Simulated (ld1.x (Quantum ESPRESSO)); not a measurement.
# Se: generating and testing a PAW potential

Do these settings give a usable potential? It is generated, then checked for transferability, scattering, ghosts and hardness.

Program: ld1.x (Quantum ESPRESSO) 7.5. Reference atom: PBE, scalar-relativistic, spherical and spin-unpolarised. All values are calculated.

## Step 1: The design

Typed settings, in words:

| Item | Value |
| --- | --- |
| element | selenium (Se, Z = 34) |
| type | PAW |
| frozen core | [Ne] |
| valence charge | 24 |
| reference configuration | 3s2 3p6 3d10 4s2 4p4 |
| partial waves | 3s (bound): rcut 0.75, rcutus 0.90 bohr; 4s (bound): rcut 0.75, rcutus 0.90 bohr; 3p (bound): rcut 0.80, rcutus 1.00 bohr; 4p (bound): rcut 0.80, rcutus 1.00 bohr; 3d (bound): rcut 0.90, rcutus 1.15 bohr; 3d channel at -2.9 Ry: rcut 0.90, rcutus 1.15 bohr; 4f channel at 0.35 Ry: rcut 0.80, rcutus 1.10 bohr |
| local potential | all-electron potential smoothed inside 1.10 bohr (lloc = -2) |
| core correction | a·sin(br)/r model core, default radius (core density twice the valence density) |
| augmentation charge | PSQ, inside the norm-conserving radii |

An earlier all-electron run gives the scale for the radii.

All-electron outer shells of the reference configuration (PBE, scalar-relativistic, ld1.x):

```json
{"shell": "2s", "level (eV)": "-1607.20", "outermost node (bohr)": "0.06", "outermost maximum (bohr)": "0.17"}
{"shell": "2p", "level (eV)": "-1413.61", "outermost node (bohr)": "–", "outermost maximum (bohr)": "0.13"}
{"shell": "3s", "level (eV)": "-213.51", "outermost node (bohr)": "0.24", "outermost maximum (bohr)": "0.50"}
{"shell": "3p", "level (eV)": "-152.98", "outermost node (bohr)": "0.21", "outermost maximum (bohr)": "0.50"}
{"shell": "3d", "level (eV)": "-53.12", "outermost node (bohr)": "–", "outermost maximum (bohr)": "0.45"}
{"shell": "4s", "level (eV)": "-17.29", "outermost node (bohr)": "0.70", "outermost maximum (bohr)": "1.51"}
{"shell": "4p", "level (eV)": "-6.51", "outermost node (bohr)": "0.74", "outermost maximum (bohr)": "1.82"}
```

## Step 2: Generation

Se.in

```
 &input
   title='Se', zed=34., rel=1, dft='PBE', iswitch=3,
   config='[Ar] 3d10 4s2 4p4 4f-2',
   nld=4, rlderiv=1.25, eminld=-18.0, emaxld=5.0, deld=0.04
 /
 &inputp
   pseudotype=3, lpaw=.true., tm=.true., lloc=-2, rcloc=1.10,
   nlcc=.true.,
   which_augfun='PSQ', rmatch_augfun_nc=.true.,
   file_pseudopw='Se.UPF', file_wfcaegen='ae.wfc', file_wfcncgen='nc.wfc', file_beta='beta', file_chi='chi', file_wfcusgen='us.wfc'
 /
7
3S  1  0   2.00   0.00  0.75  0.90  0.0
4S  2  0   2.00   0.00  0.75  0.90  0.0
3P  2  1   6.00   0.00  0.80  1.00  0.0
4P  3  1   4.00   0.00  0.80  1.00  0.0
3D  3  2  10.00   0.00  0.90  1.15  0.0
3D  3  2   0.00  -2.90  0.90  1.15  0.0
4F  4  3  -2.00   0.35  0.80  1.10  0.0
 &test
   configts(1)='3s2 3p6 3d10 4s2 4p4'
 /
```

Launch:

```bash
$ ld1.x < Se.in > Se.out
```

The output, Se.out (without the banner and most projector matrices):

```text
     Program LD1 v.7.5

     !!!!!!!!!!!!!!!!!!! WARNING !!!!!!!!!!!!!!!!!!!!!!!
     Message from routine ld1_readin:
     US requires at least two energies per channel 4F
     !!!!!!!!!!!!!!!!!!!!!!!!!!!!!!!!!!!!!!!!!!!!!!!!!!!
     --------------------------- All-electron run ----------------------------

     Se
     scalar relativistic calculation

     atomic number is 34.00
     dft =PBE   lsd =0 sic =0 latt =0  beta=0.20 tr2=1.0E-14
     Exchange-correlation= PBE
                           (   1   4   3   4   0   0   0)
     mesh =1211 r(mesh) =  99.34906 a.u. xmin = -7.00 dx = 0.01250
     1 Ry =  13.60569312 eV, c = 137.03599908

     n l     nl                  e(Ry)          e(Ha)          e(eV)
     1 0     1S 1( 2.00)      -919.1109      -459.5554    -12505.1404
     2 0     2S 1( 2.00)      -118.1270       -59.0635     -1607.1992
     2 1     2P 1( 6.00)      -103.8987       -51.9494     -1413.6139
     3 0     3S 1( 2.00)       -15.6929        -7.8465      -213.5132
     3 1     3P 1( 6.00)       -11.2438        -5.6219      -152.9802
     3 2     3D 1(10.00)        -3.9046        -1.9523       -53.1252
     4 0     4S 1( 2.00)        -1.2706        -0.6353       -17.2871
     4 1     4P 1( 4.00)        -0.4786        -0.2393        -6.5114

     final scf error:  7.1E-15 reached in  37 iterations

     Etot =   -4859.930912 Ry,   -2429.965456 Ha,  -66122.728588 eV

     Ekin =    4959.210068 Ry,    2479.605034 Ha,   67473.490323 eV
     Encl =  -11716.142983 Ry,   -5858.071491 Ha, -159406.246009 eV
     Eh   =    2072.608841 Ry,    1036.304420 Ha,   28199.279851 eV
     Exc  =    -175.606838 Ry,     -87.803419 Ha,   -2389.252753 eV

     normalization and overlap integrals

     s(1S/1S) =  1.000000  <r> =   0.0441  <r2> =    0.0026  r(max) =   0.0287
     s(2S/2S) =  1.000000  <r> =   0.1959  <r2> =    0.0453  r(max) =   0.1651
     s(2P/2P) =  1.000000  <r> =   0.1711  <r2> =    0.0359  r(max) =   0.1318
     s(3S/3S) =  1.000000  <r> =   0.5740  <r2> =    0.3794  r(max) =   0.5021
     s(3P/3P) =  1.000000  <r> =   0.5896  <r2> =    0.4078  r(max) =   0.5021
     s(3D/3D) =  1.000000  <r> =   0.6306  <r2> =    0.4978  r(max) =   0.4544
     s(4S/4S) =  1.000000  <r> =   1.7954  <r2> =    3.7077  r(max) =   1.5085
     s(4P/4P) =  1.000000  <r> =   2.3024  <r2> =    6.2781  r(max) =   1.8196

     ------------------------ End of All-electron run ------------------------

     --------------------- Generating PAW atomic setup --------------------

      Generating local potential from pseudized AE potential:
      Matching radius rcloc =   1.1000
      Enforcing V''(0)=0 (lloc=-2)

      Local pseudo, rcloc= 1.104 Estimated cut-off energy=    25.80 Ry

      Computing core charge for nlcc:

       r > 0.26 : true rho core
       r < 0.26 : rho core = a sin(br)/r    a= 135.22  b=  10.07

      Integrated core pseudo-charge :   4.88
      Wfc-us  3S rcutus= 0.904  Estimated cut-off energy=    65.77 Ry
      Wfc-us  4S rcutus= 0.904  Estimated cut-off energy=   133.26 Ry
      Wfc-us  3P rcutus= 0.999  Estimated cut-off energy=    85.28 Ry
      Wfc-us  4P rcutus= 0.999  Estimated cut-off energy=   160.97 Ry
      Wfc-us  3D rcutus= 1.160  Estimated cut-off energy=    88.92 Ry
      Wfc-us  3D rcutus= 1.160  Estimated cut-off energy=   115.65 Ry
      Wfc-us  4F rcutus= 1.104  Estimated cut-off energy=   115.27 Ry

     Required augmentation: PSQ   radius:    1.150000

     Q pseudized with Bessel functions
     Expected ecutrho=     779.9987 due to l1=  3   l2=  3

     Estimated PAW energy = -856.329238 Ryd

     The PAW screened D coefficients
    -6.50804    -1.22174     0.00000     0.00000     0.00000     0.00000
     0.00000
    -1.22174    -0.99402     0.00000     0.00000     0.00000     0.00000
     0.00000
     0.00000     0.00000   -11.72035    -3.06780     0.00000     0.00000
     0.00000
     0.00000     0.00000    -3.06780    -3.25432     0.00000     0.00000
     0.00000
     0.00000     0.00000     0.00000     0.00000    -5.93373    -3.13897
     0.00000
     0.00000     0.00000     0.00000     0.00000    -3.13897    -1.69087
     0.00000
     0.00000     0.00000     0.00000     0.00000     0.00000     0.00000
    -0.29500

     The PAW descreened D coefficients (US)
   -12.52995    -5.20932     0.00000     0.00000     0.00000     0.00000
     0.00000
    -5.20932    -3.03172     0.00000     0.00000     0.00000     0.00000
     0.00000
     0.00000     0.00000    -7.58960    -4.41706     0.00000     0.00000
     0.00000
     0.00000     0.00000    -4.41706    -5.29190     0.00000     0.00000
     0.00000
     0.00000     0.00000     0.00000     0.00000     2.66094     1.59973
     0.00000
     0.00000     0.00000     0.00000     0.00000     1.59973     0.92190
     0.00000
     0.00000     0.00000     0.00000     0.00000     0.00000     0.00000
    -0.31791

     ------------------- End of pseudopotential generation -------------------

     [... the all-electron block is printed once more ...]


     Computing logarithmic derivative in   1.24285
     Computing logarithmic derivative in   1.24285
     Computing the partial wave expansion
     R is outside the sphere for l=    0 j= 0.00
     R is outside the sphere for l=    0 j= 0.00
     R is outside the sphere for l=    1 j= 0.00
     R is outside the sphere for l=    1 j= 0.00
     R is outside the sphere for l=    2 j= 0.00
     R is outside the sphere for l=    2 j= 0.00
     R is outside the sphere for l=    3 j= 0.00

     ---------------------- Testing the pseudopotential ----------------------

     Se
     scalar relativistic calculation

     atomic number is 34.00   valence charge is 24.00
     dft = SLA  PW   PBX  PBC   lsd =0 sic =0 latt =0  beta=0.20 tr2=1.0E-14
     mesh =1211 r(mesh) =  99.34906 xmin = -7.00 dx = 0.01250

     n l     nl             e AE (Ry)        e PS (Ry)    De AE-PS (Ry)
     1 0     3S   1( 2.00)      -15.69293      -15.69241       -0.00053
     2 1     3P   1( 6.00)      -11.24384      -11.24333       -0.00051
     3 2     3D   1(10.00)       -3.90463       -3.90414       -0.00049
     2 0     4S   1( 2.00)       -1.27058       -1.27052       -0.00006
     3 1     4P   1( 4.00)       -0.47858       -0.47853       -0.00004

     eps = 3.5E-15  iter =  9

     Etot =   -4859.930912 Ry,   -2429.965456 Ha,  -66122.728588 eV
     Etotps =  -856.329101 Ry,    -428.164550 Ha,  -11650.950955 eV

     Ekin =     815.704528 Ry,     407.852264 Ha,   11098.225484 eV
     Encl =   -2117.385371 Ry,   -1058.692686 Ha,  -28808.495583 eV
     Ehrt =     620.960043 Ry,     310.480022 Ha,    8448.591790 eV
     Ecxc =    -175.608300 Ry,     -87.804150 Ha,   -2389.272645 eV
     (Ecc =     -26.787082 Ry,     -13.393541 Ha,    -364.456815 eV)

     ---------------------- End of pseudopotential test ----------------------
```

Wall time 2.4 s (1 thread of Intel Xeon Platinum 8488C, shared host). This counts the later configuration tests of the new file too.

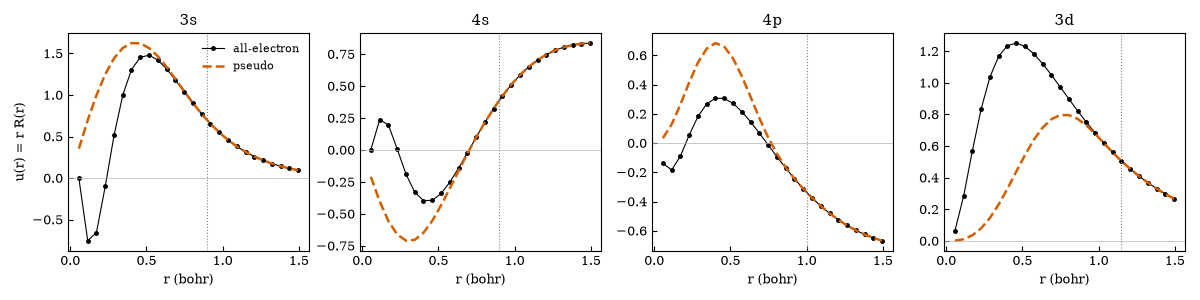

All-electron and pseudo partial waves (3s, 4s, 4p, 3d), with the matching radii dotted. The curves join 26 sampled radii, too few to resolve the innermost nodes.

## Step 3: Testing the new file in other configurations

Se.test.in

```
 &input
   title='Se', zed=34., rel=1, dft='PBE', iswitch=2,
   config='[Ar] 3d10 4s2 4p4 4f-2'
 /
 &test
   file_pseudo='Se.UPF', nconf=8,
   configts(1)='3s2 3p6 3d10 4s2 4p4',
   configts(2)='3s2 3p6 3d10 4s2 4p3',
   configts(3)='3s2 3p6 3d10 4s2 4p2',
   configts(4)='3s2 3p6 3d10 4s2 4p1',
   configts(5)='3s2 3p5 3d10 4s2 4p4',
   configts(6)='3s2 3p6 3d10 4s2 4p0',
   configts(7)='3s2 3p6 3d10 4s1 4p4',
   configts(8)='3s1 3p6 3d10 4s2 4p4'
 /
```

Launch:

```bash
$ ld1.x < Se.test.in > Se.test.out
```

Se.test.out, the pseudopotential blocks:

```text
     ---------------------- Testing the pseudopotential ----------------------

     Se
     scalar relativistic calculation

     atomic number is 34.00   valence charge is 24.00
     dft =SLA  PW   PBX  PBC   lsd =0 sic =0 latt =0  beta=0.20 tr2=1.0E-14
     mesh =1211 r(mesh) =  99.34906 xmin = -7.00 dx = 0.01250

     n l     nl             e AE (Ry)        e PS (Ry)    De AE-PS (Ry)
     1 0     3S   1( 2.00)      -15.69293      -15.69241       -0.00053
     2 1     3P   1( 6.00)      -11.24384      -11.24333       -0.00051
     3 2     3D   1(10.00)       -3.90463       -3.90414       -0.00049
     2 0     4S   1( 2.00)       -1.27058       -1.27052       -0.00006
     3 1     4P   1( 4.00)       -0.47858       -0.47853       -0.00004

     eps = 3.5E-15  iter =  9

     Etot =   -4859.930912 Ry,   -2429.965456 Ha,  -66122.728588 eV
     Etotps =  -856.329101 Ry,    -428.164550 Ha,  -11650.950954 eV

     Ekin =     815.704528 Ry,     407.852264 Ha,   11098.225484 eV
     Encl =   -2117.385371 Ry,   -1058.692686 Ha,  -28808.495583 eV
     Ehrt =     620.960043 Ry,     310.480022 Ha,    8448.591790 eV
     Ecxc =    -175.608300 Ry,     -87.804150 Ha,   -2389.272645 eV
     (Ecc =     -26.787082 Ry,     -13.393541 Ha,    -364.456815 eV)

     ---------------------- End of pseudopotential test ----------------------
```

7 tests gave no usable energy difference (3s2 3p6 3d10 4s2 4p3; 3s2 3p6 3d10 4s2 4p2; 3s2 3p6 3d10 4s2 4p1; 3s2 3p5 3d10 4s2 4p4; others); the test run stopped with "negative rho".

## Step 4: Does it scatter like the atom?

Taken from the files of the generation run. The phase is arctan(r·u′/u) with u = r·R, unwrapped, with energies in Ry. A pole is an energy at which the radial function vanishes at the test radius. The pseudo phase is shifted by a multiple of π to meet the all-electron one at the reference energy. Levels narrower than the energy grid can be missing from the poles. The last column is the largest difference on the grid between −1 and +1 Ry.

```tsv
channel	radius (bohr)	reference (Ry)	poles AE	poles PS	window around the reference with phases within 0.05 rad (Ry)	largest difference near zero (rad)
s	1.24	-1.27	-15.30	-15.30	the whole range	0.000
p	1.24	-0.48	-10.71	-10.70	the whole range	0.000
d	1.24	-3.90	-3.05	-3.05	the whole range	0.000
f	1.24	0.35	none	none	the whole range	0.000
```

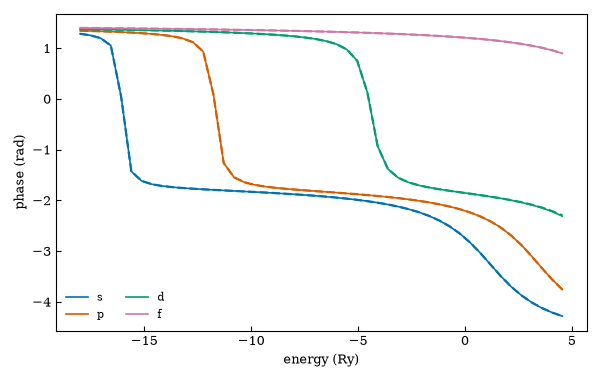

All-electron (solid) and pseudo (dashed) phases against energy.

## Step 5: Cutoff and ghost test in a Bessel basis

This step uses the generator's waves and projectors in a separate script. Basis: spherical Bessel functions vanishing at 20 bohr, q² up to the cutoff; potential fixed at the reference.

All-electron valence levels (Ry): 3s -15.6929, 4s -1.2706, 3p -11.2438, 4p -0.4786, 3d -3.9046. The lowest levels of each channel (Ry) by cutoff; the last column sums, over occupied levels, occupation times the distance from the level at 400 Ry. A positive value at high cutoff is not a bound level.

| cutoff (Ry) | s #1 | s #2 | p #1 | p #2 | d #1 | f #1 | Σ f·Δε (mRy) |
| --- | --- | --- | --- | --- | --- | --- | --- |
| 8 | -10.4535 | -0.5189 | -3.7524 | -0.0338 | 0.0616 | 0.1158 | 98378.8 |
| 21 | -14.5940 | -0.9880 | -9.0857 | -0.2045 | -1.4986 | 0.1158 | 40875.4 |
| 50 | -15.6574 | -1.2069 | -11.1345 | -0.3436 | -3.7824 | 0.1158 | 2622.7 |
| 90 | -15.6919 | -1.2639 | -11.2420 | -0.4167 | -3.9034 | 0.1158 | 292.9 |
| 160 | -15.6930 | -1.2711 | -11.2438 | -0.4776 | -3.9047 | 0.1158 | 8.3 |
| 180 | -15.6930 | -1.2711 | -11.2438 | -0.4780 | -3.9048 | 0.1158 | 6.2 |
| 260 | -15.6931 | -1.2712 | -11.2440 | -0.4788 | -3.9049 | 0.1158 | 0.9 |
| 350 | -15.6931 | -1.2713 | -11.2440 | -0.4789 | -3.9049 | 0.1158 | 0.1 |
| 400 | -15.6931 | -1.2713 | -11.2440 | -0.4789 | -3.9049 | 0.1158 | 0.0 |

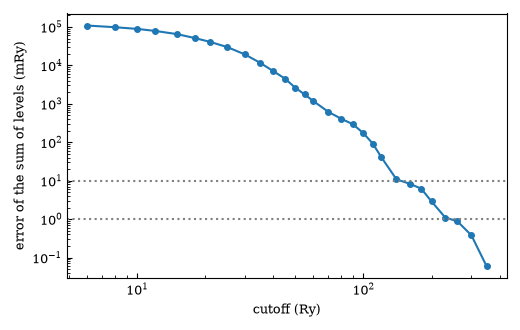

Occupation-weighted error of the valence levels against the cutoff; the dotted lines mark 10 and 1 mRy.

The sum stays within 10 mRy from 160 Ry and within 1 mRy from 260 Ry. The sum leaves out empty levels, which can need more. Ghost test: no level below the all-electron spectrum of its channel (s, p, d, f tested).

## Step 6: Summary of results

| quantity | value |
| --- | --- |
| cutoffs for 10 and 1 mRy, occupied levels | 160 Ry and 260 Ry |
| bound ghosts | none found |
| configuration tests | no usable energy difference |
| largest phase difference near zero energy, channels read | 0.000 rad |
| lowest eigenvalue of the overlap (Bessel basis) | 0.104 (p) |
| density cutoff estimated by the generator | 780 Ry |

What this shows: The test run broke off, so later configurations gave nothing; no test gave an energy difference. It counts as very hard, with 160 Ry needed at the looser tolerance. The slowest occupied level is 4p: taken alone it needs 180 Ry to come within 1 mRy, against 140 Ry for 3p. It is free of bound ghosts as far as tested. Near zero energy the phases of the channels with partial waves agree within 0.001 rad. These are tests on the free atom; a crystal test is still owed.
